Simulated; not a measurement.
# Calculations on GaSiNH$_{8}$

### Relaxation

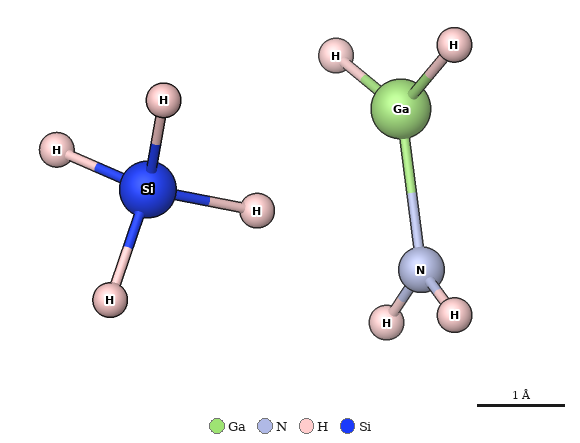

Starting structure of GaSiNH$_{8}$. A ball-and-stick model, seen at a tilt.

The run was meant to prepare an end point of a later path (reaction) calculation, from a guessed geometry; whether the relaxed structure still is that end point isn't judged here.

Method: RKS PBE0-D4/def2-SVP.

The input:
```yaml
crystal:
  periodic: [false, false, false]
  atoms:
    - { symbol: Ga, position_ang: [0.042975, -0.348044, 0.17481] }
    - { symbol: "N", position_ang: [0.05826, -0.58704, 2.042518] }
    - { symbol: H, position_ang: [-0.775016, -0.689806, 2.610858] }
    - { symbol: H, position_ang: [0.877744, -0.438142, 2.617638] }
    - { symbol: H, position_ang: [1.43383, -0.099998, -0.490795] }
    - { symbol: H, position_ang: [-1.348531, -0.468752, -0.523646] }
    - { symbol: Si, position_ang: [-0.390641, 3.025755, 1.138074] }
    - { symbol: H, position_ang: [-1.758536, 3.308911, 0.606572] }
    - { symbol: H, position_ang: [-0.214894, 3.739177, 2.445491] }
    - { symbol: H, position_ang: [0.624055, 3.533102, 0.164656] }
    - { symbol: H, position_ang: [-0.217647, 1.574537, 1.372724] }
basis:
  gaussian: { orbitals: def2-SVP }
hamiltonian:
  xc: pbe0
  dispersion: d4
relax:
  f_tol: 0.03
  max_steps: 50
```

Run as
```bash
dft run input.yaml --threads 2 --pin off --max-ram 3072MiB --backend cpu --events-out ev --progress --plain --runs-dir out
```

Where does the relaxation end?

After 24 accepted moves (25 points after the start) the energy has fallen by 6.59 kcal/mol. The largest force component goes from 1.4 to 0.014 eV/Å. The line search rejected the trial step at point 19 of the run, counted from 0. The forces were under the threshold at step 17 (counted from 0), but the run went on from there. The atom that moves furthest after the best rigid fit is H9 (1.20 Å). By element the largest moves are H 1.20 Å, N 0.67 Å, Ga 0.46 Å, Si 0.35 Å. Some distances before and after: Ga1–H11 2.280 → 2.556 Å, Ga1–N2 1.883 → 1.812 Å, Si7–H11 1.480 → 1.501 Å, Si7–H9 1.500 → 1.493 Å. Among the angles between lasting bonds that change: H5–Ga1–H6 128.0° → 125.7°.

The structure at the end:

```xyz
11

Ga    0.1948   -0.1436    0.5532
N    -0.0225   -1.2484    1.9727
H    -0.9212   -1.5454    2.3320
H     0.7388   -1.5981    2.5417
H     1.6596    0.2056    0.1341
H    -1.1042    0.3110   -0.1951
Si   -0.4496    3.3210    0.9555
H    -1.9367    3.2433    1.0205
H     0.0274    4.5698    1.6197
H     0.0113    3.2879   -0.4615
H     0.1338    2.1467    1.6861
```

After the run, drawn alike:

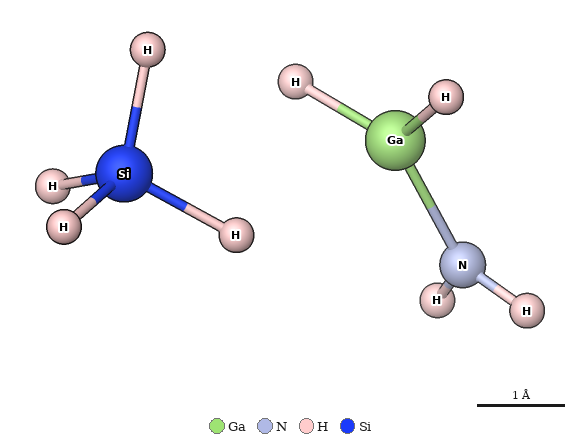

Limits of the set-up: the start holds two separate molecules, 2.3 Å apart at their closest, whose relative position is a soft coordinate.

### Relaxation

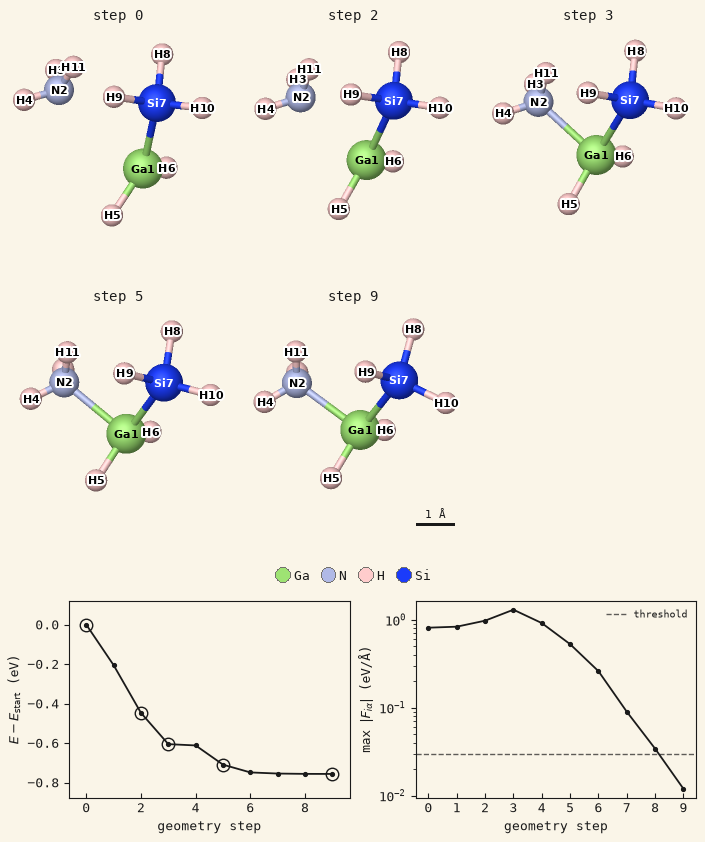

Frames of a relaxation of GaSiNH8, marked on the history of the run. The picture is a ball-and-stick view, seen at a tilt.

The run was meant to prepare an end point of a later path (reaction) calculation, from a guessed geometry; whether the relaxed structure still is that end point isn't judged here.

Method: RKS PBE0-D4/def2-SVP. Settings: no spin polarisation; force threshold 0.03 eV/Å; at most 50 steps.

Describe the path.

Answer. Ga1 moves most after the best rigid fit: 0.71 Å. Largest moves by element: Ga 0.71 Å, H 0.68 Å, N 0.37 Å, Si 0.31 Å. Some distances before and after: Ga1–N2 3.110 → 2.167 Å, Ga1–Si7 2.350 → 2.419 Å, N2–H11 1.037 → 1.020 Å, Ga1–H5 1.575 → 1.582 Å. New bonds form, among them: Ga1–N2 (3.11 → 2.17 Å). Bond angles that change, for instance: H5–Ga1–Si7 120.8° → 117.8°. Over 9 geometry steps the energy falls by 0.756 eV. Largest force component: 0.81 eV/Å at the start, 0.012 eV/Å at the end. From step 0 to 2: Ga1 moves most (0.39 Å), energy −0.447 eV. From step 2 to 3: Ga and H atoms move most (0.20 Å), energy −0.158 eV. From step 3 to 5: H11 moves most (0.29 Å), energy −0.104 eV. From step 5 to 9: H atoms move most (0.24 Å), energy −0.047 eV.

| step | E − E(0), eV | largest force component, eV/Å |
| --- | --- | --- |
| 0 | 0.0000 | 0.8147 |
| 1 | -0.2052 | 0.8361 |
| 2 | -0.4469 | 0.9792 |
| 3 | -0.6054 | 1.3051 |
| 4 | -0.6120 | 0.9195 |
| 5 | -0.7093 | 0.5285 |
| 6 | -0.7487 | 0.2604 |
| 7 | -0.7544 | 0.0899 |
| 8 | -0.7561 | 0.0341 |
| 9 | -0.7564 | 0.0119 |

Limits of the set-up: the start holds two separate molecules, 2.4 Å apart at their closest, whose relative position is a soft coordinate.

### Path

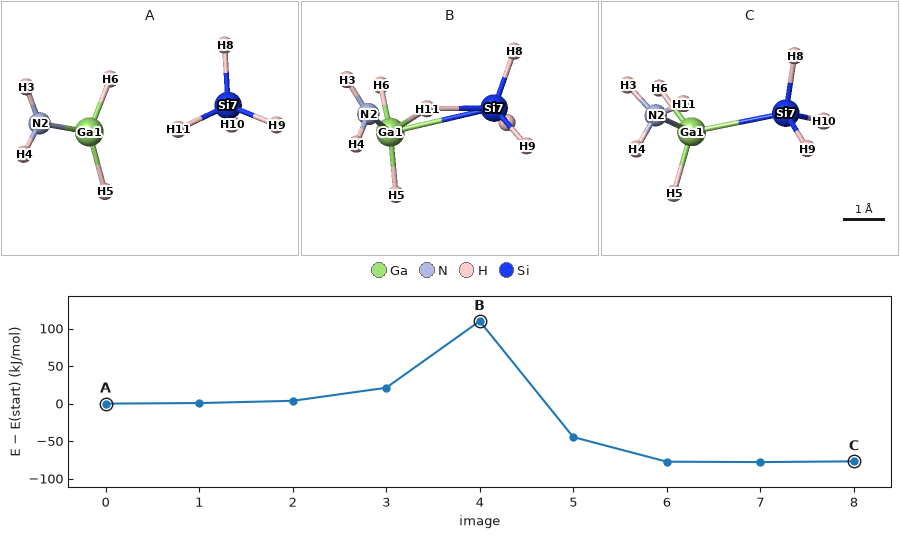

A nudged-elastic-band calculation for GaSiNH$_{8}$, made up at the start of GaNH4 and SiH₄. Images are numbered from 0 (start) to 8 (end). Frames A to C are images 0, 4, 8. The picture is a ball-and-stick view, seen from a free direction.

Method: RKS PBE0-D4/def2-SVP. Settings: 7 movable images; climbing image; force threshold 0.05 eV/Å; iteration limit 49; starting path through a guess of the saddle point.

### Describe the mechanism and the energy profile.

Breaking: Si7–H11 (1.50 → 1.81 at the top → 3.30 Å). Forming: Ga1–Si7 (3.55 → 2.76 at the top → 2.42 Å), N2–H11 (3.41 → 1.47 at the top → 1.02 Å). The highest point, image 4, lies 109.8 kJ/mol above the start and 186.7 kJ/mol above the end; the end is at −76.9 kJ/mol relative to the start. Image 7 lies below both ends, at −77.9 kJ/mol, which points to an intermediate minimum that so few images don't resolve. The band converged in 28 iterations, with a climbing image at the top.

Limits of the set-up: the start holds two separate molecules, 2.6 Å apart at their closest, whose relative position is a soft coordinate.

The run took 13 min on 2 threads of AMD EPYC 7R43 64-Core Processor (Zen 3) (shared host), peak memory 0.26 GiB.
